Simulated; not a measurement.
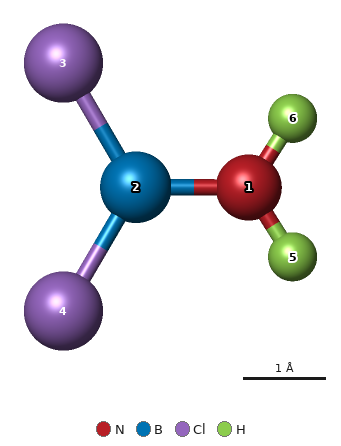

The structure (ball-and-stick view, seen on its broad side; atoms are numbered from 1 in the order of the input). Bond lengths as drawn: B–Cl 1.76 Å, B–N 1.38 Å and H–N 1.01 Å.

## Run report: BNH2Cl2, single-point calculation

BNH2Cl2, computed with BCCD/aug-pcseg-1, RHF.

The geometry comes from this level: PBE0-D4/def2-TZVP.

## The program's output
```
Functional definition: HF
  name "HF"
  exchange = exact_x
  correlation = 0
1160 factors; integrals over basis functions are off by at most 1.1e-3 eV
mean field evaluation 1: about -27191.2865 eV, gradient 3.5e1 eV
mean field evaluation 2: about -27191.3293 eV, gradient 3.5e1 eV
mean field evaluation 4: about -27193.9911 eV, gradient 2.7e0 eV
mean field evaluation 8: about -27194.0241 eV, gradient 1.7e-1 eV
mean field evaluation 16: about -27193.9722 eV, gradient 5.5e-1 eV
mean field -27194.02430193 eV, -999.3619603242 hartree, gradient 6.2e-6 eV, S^2 0.000000; 0 other end points of the search recorded, 0 dependent functions left out
12 core orbitals not correlated: weight in the atoms' cores, before any rotation towards them, 1.000 or more for the frozen orbitals, at most 0.000 for the correlated occupied ones
reference -27194.02430193 eV, -999.3619603242 hartree; 12, 12 occupied and 94, 94 virtual orbitals, 1160 factors
second order -14.74151178 eV of doubles, -0.00000000 eV of singles
cycle   1  -15.29271905 eV  change   -5.5e-1 eV  update   8.0e-2
cycle   2  -15.56598346 eV  change   -2.7e-1 eV  update   2.3e-2
cycle   3  -15.62713484 eV  change   -6.1e-2 eV  update   1.2e-2
cycle   4  -15.62335982 eV  change    3.8e-3 eV  update   3.2e-3
cycle   5  -15.62042254 eV  change    2.9e-3 eV  update   1.3e-3
cycle   6  -15.62035811 eV  change    6.4e-5 eV  update   3.5e-4
cycle   7  -15.62025775 eV  change    1.0e-4 eV  update   1.2e-4
cycle   8  -15.62026965 eV  change   -1.2e-5 eV  update   4.1e-5
cycle   9  -15.62027823 eV  change   -8.6e-6 eV  update   1.7e-5
Total energy: -27209.64458016 eV, -999.9359949615 hartree
```

This output came from the following input.

## Input
```yaml
crystal:
  periodic: [false, false, false]
  atoms:
    - {symbol: "N", position_ang: [0.479500, 0.537500, 0.353200]}
    - {symbol: B, position_ang: [-0.329000, -0.400500, -0.264400]}
    - {symbol: Cl, position_ang: [-2.038200, -0.065500, -0.525000]}
    - {symbol: Cl, position_ang: [0.342900, -1.939100, -0.796300]}
    - {symbol: H, position_ang: [1.458300, 0.378700, 0.517300]}
    - {symbol: H, position_ang: [0.128700, 1.425000, 0.668800]}
basis:
  gaussian: {orbitals: aug-pcseg-1.json}
accuracy: low
hamiltonian: {pseudopotentials: {relativity: none}}
correlation: {method: bccd, frozen_orbitals: {B: 1, Cl: 5, H: 0, "N": 1}}
```

Launch command:
```bash
dft run molecule.yaml --threads 1 --pin off --max-ram 2610MiB --events-out events.jsonl --progress --plain --runs-dir runs
```

## Summary

- outcome: converged
- total energy: −999.935995 hartree
- SCF energy: −999.361960 hartree
- MP2 energy: −999.903701 hartree
- correlation energy: −0.574035 hartree
- basis functions: 118
- T1 diagnostic: 0.011
- SCF solution under orbital rotations: stable
- hardware: 1 thread of Arm Neoverse V1, 24 GiB of memory available, shared host
- wall time: 16 s
- peak memory: 0.75 GiB

## Notes

The input asks for low accuracy.
